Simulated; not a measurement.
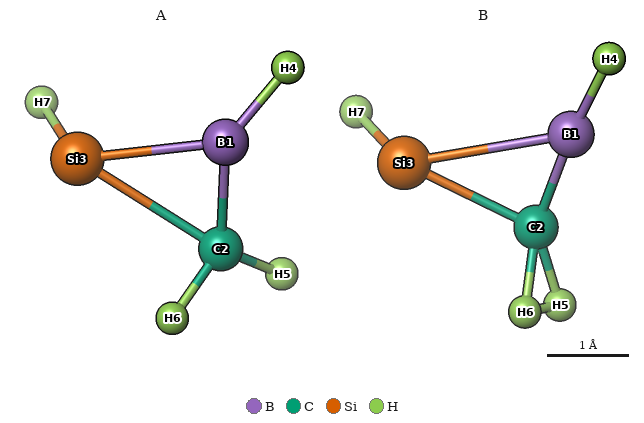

Two geometries of CH4BSi (multiplicity 2), drawn at one scale. One is the start of a relaxation, the other its converged end. Style: ball-and-stick. Shown at a tilt.

All numbers below come from UKS PBE-D4/def2-SVP. (force threshold 0.03 eV/Å; at most 250 steps)

**Which geometry has the lower energy?**

Structure A is the relaxed one. The energy falls by 479.2 kJ/mol in 15 accepted moves (17 points after the start). The largest force component goes from 11 to 0.005 eV/Å. The line search rejected the trial steps at points 13, 16 of the run, counted from 0. The atom that moves furthest after the best rigid fit is H5 (0.73 Å). By element the largest moves are H 0.73 Å, B 0.33 Å, C 0.29 Å, Si 0.12 Å. Among the contacts that change: H5–H6 0.646 → 1.835 Å, C2–Si3 1.817 → 2.096 Å, B1–Si3 2.179 → 1.950 Å, B1–C2 1.379 → 1.493 Å. Bonds break, among them: H5–H6 (0.65 → 1.84 Å). Bond angles that change, for instance: H5–C2–H6 35.1° → 111.8°, C2–B1–H4 174.6° → 137.6°, B1–C2–H5 145.3° → 122.4°. The run took 27 s on 2 threads of Intel Xeon Platinum 8488C (shared host).
